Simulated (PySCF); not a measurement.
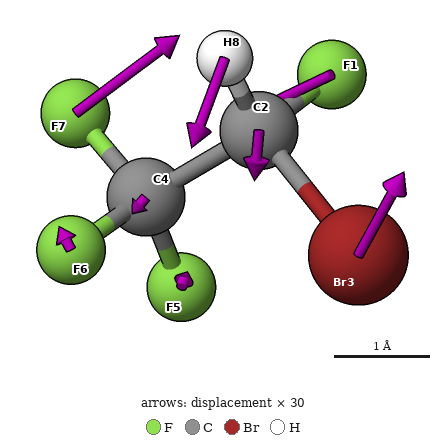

A relaxation of C$_{2}$HBrF$_{4}$. The starting structure is drawn; purple arrows show the displacements, magnified 30 times. The two geometries are superimposed by the best rigid fit.

Style: ball-and-stick. Shown at a tilt.

The start comes from GFN2-xTB.

Level of theory: PySCF 2.14.0, density-fitted response routines, PBE0-D3(BJ)/def2-SVP geometry optimisation, gas phase. 

**Describe the change and its energy.**

The atom that moves furthest after the best rigid fit is F7 (0.047 Å). Largest moves by element: F 0.047 Å, Br 0.038 Å, H 0.035 Å, C 0.019 Å. Among the contacts that change: C2–Br3 1.937 → 1.927 Å, C4–F6 1.335 → 1.327 Å, C2–C4 1.535 → 1.530 Å, C4–F7 1.336 → 1.331 Å. The energy falls by 0.023 eV in 8 geometry steps. Largest force component: 0.64 eV/Å at the start, 0.0079 eV/Å at the end.

Time and hardware: the PBE0-D3(BJ)/def2-SVP geometry optimisation behind this (8 atoms in its input) took 84 s (wall time) on one thread (processor not recorded).
